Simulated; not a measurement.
System: Th²⁺ (Z = 90, 88 electrons), configuration [Xe] 4f14 5d10 5f1 6s1.75 6p6 6d1 6f0.25 (5f: 1 up, 0 down, 6s: 1 up, 0.75 down, 6d: 1 up, 0 down, 6f: 0.25 up, 0 down). Level of theory: scalar-relativistic Kohn-Sham, PBE, spin-polarised, spherical densities, point nucleus. Computed with the in-house radial solver.

Wanted: the screened charge −r V(r) of the Kohn-Sham potential of spin up.

Close to the nucleus it reaches 89.7, near the nuclear charge 90. It falls through 46, midway between the nuclear and the ionic charge, at r = 0.14 bohr, and stands at 2.03 at the end of the plot (r = 22 bohr); the net charge is +2. The exact potential would level off one unit above the net charge.

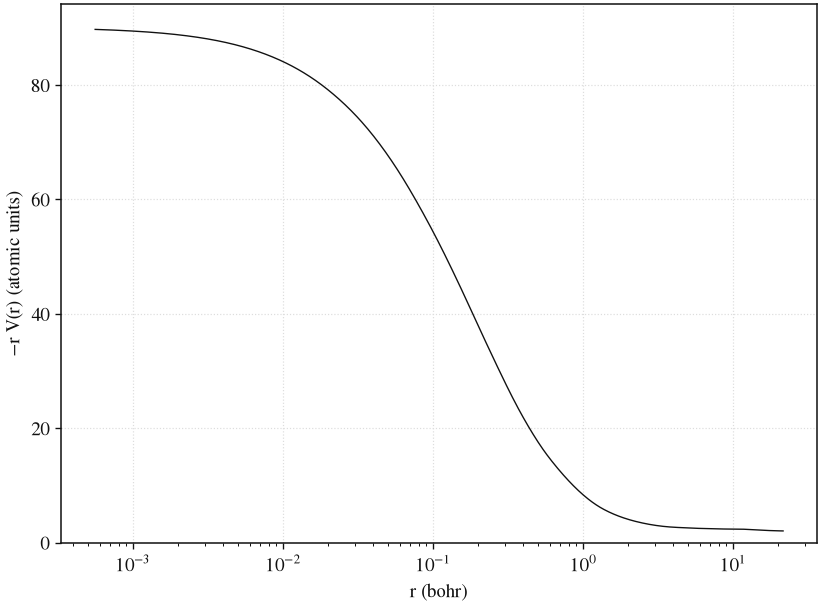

Run time: the run behind this took 0.43 s (wall time) on one thread (processor not recorded).
